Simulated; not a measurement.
Single-point calculation of C₂H₆GeS (charge +1)

The run: single-point calculation of C₂H₆GeS, charge +1, multiplicity 3. Method and program: UKS B97M-V/ANO-RCC-VTZP.

The geometry comes from this level: PBE0-D4/def2-TZVP.

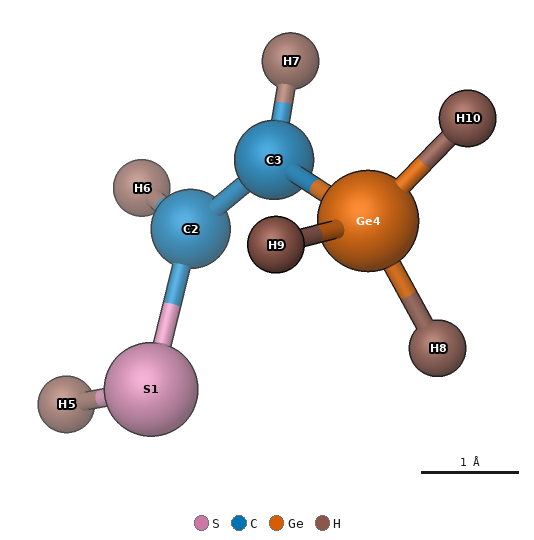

The structure (ball-and-stick view, seen at a tilt; atoms are numbered from 1 in the order of the input). Sticks mark near contacts. Bond lengths as drawn: C–C 1.33 Å, C–Ge 1.94 Å, C–H 1.09 Å, C–S 1.75 Å, Ge–H 1.54 Å and H–S 1.34 Å.

## Input file
```yaml
crystal:
  periodic: [false, false, false]
  atoms:
    - {symbol: S, position_ang: [-1.805490, 1.013315, -0.291417]}
    - {symbol: C, position_ang: [-0.071675, 1.225744, -0.395820]}
    - {symbol: C, position_ang: [0.812087, 0.272216, -0.106179]}
    - {symbol: Ge, position_ang: [0.378420, -1.524020, 0.481019]}
    - {symbol: H, position_ang: [-2.137734, 2.255019, -0.669917]}
    - {symbol: H, position_ang: [0.248098, 2.210865, -0.721354]}
    - {symbol: H, position_ang: [1.861790, 0.528486, -0.211722]}
    - {symbol: H, position_ang: [-0.632693, -2.173378, -0.479744]}
    - {symbol: H, position_ang: [-0.238407, -1.502538, 1.890646]}
    - {symbol: H, position_ang: [1.668704, -2.356811, 0.507186]}
basis:
  gaussian: {orbitals: ANO-RCC-VTZP}
total_charge: 1
magnetization: {spin_polarized: true, initial_magnetization: 2}
hamiltonian: {xc: {name: B97M-V}}
output: {forces: true}
```

Run on 4 threads of Intel Xeon @ 2.80GHz, 23 GiB of memory available, shared host.

Launched with:
```bash
dft run in.yaml --threads 4 --pin off --events-out ev --progress --plain --max-ram 10444MiB
```

## What the program printed
```
Error: a molecule whose nuclei and cores have a total charge of 66 cannot have a net charge of 1 together with 2 unpaired electrons
```

## What the run reported

| quantity | value |
| --- | --- |
| outcome | refused by the program |

## What went wrong

This input holds a deliberate fault: the charge and multiplicity don't fit the number of electrons. The program refused the input: “a molecule whose nuclei and cores have a total charge of 66 cannot have a net charge of 1 together with 2 unpaired electrons”

Timing: the run behind this (10 atoms in its input) lasted 0.05 s of wall time on 4 threads of Intel Xeon at 2.8 GHz. The machine was shared with other jobs. The program was a development build.
